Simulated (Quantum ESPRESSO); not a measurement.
# Electron bands of BaS

A single layer of BaS with a hexagonal cell, flat; a = 5.127 Å in the plane. These bands were taken from a PBE calculation by Quantum ESPRESSO (a plane-wave cutoff of 544 eV). Dots are the computed points. Zero is the top of the valence band.

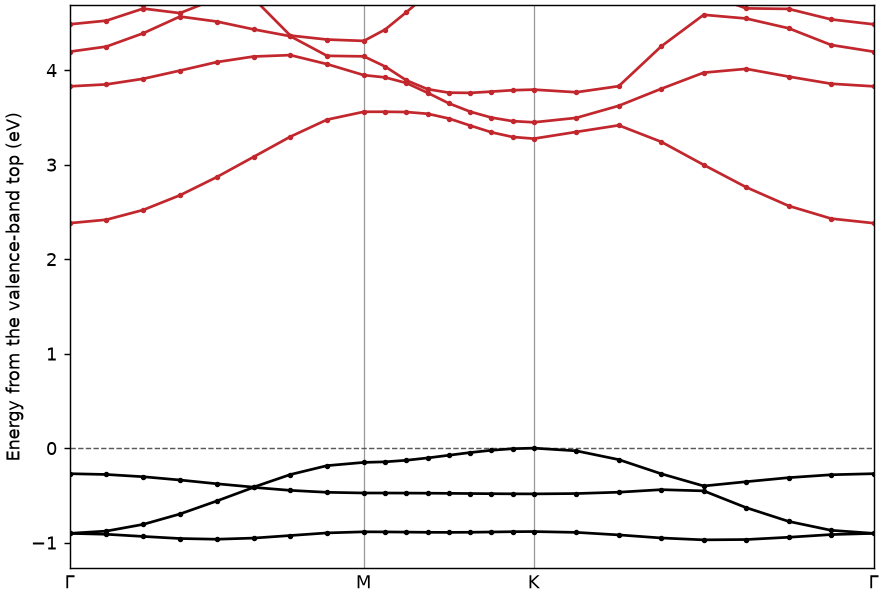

Along this path the valence-band top lies at K and the conduction-band bottom at Γ. The gap between them is 2.38 eV and indirect; the smallest vertical gap is 2.65 eV, at Γ. The uppermost set of filled bands, three in number, spans 1.0 eV on these lines. PBE as a rule gives too small a gap, so the measured one is probably larger. The run leaves out spin–orbit coupling, which splits some of these bands by up to a few tenths of an eV.

Measured cost of this study's runs, whether or not they are used above (Quantum ESPRESSO's pw.x, PBE, BaS, 2 atoms, cutoff 40 Ry), all on 4 MPI ranks of Arm Neoverse V1, shared host:

| run | k-mesh | wall time |
| --- | --- | --- |
| SCF | 9×9×1 | 8.7 s |
| bands at fixed density | – | 7.8 s |

Each time is that of one step. Some steps read the files of earlier runs, which need not all be listed here.

[This study's Quantum ESPRESSO runs used version 7.5.]
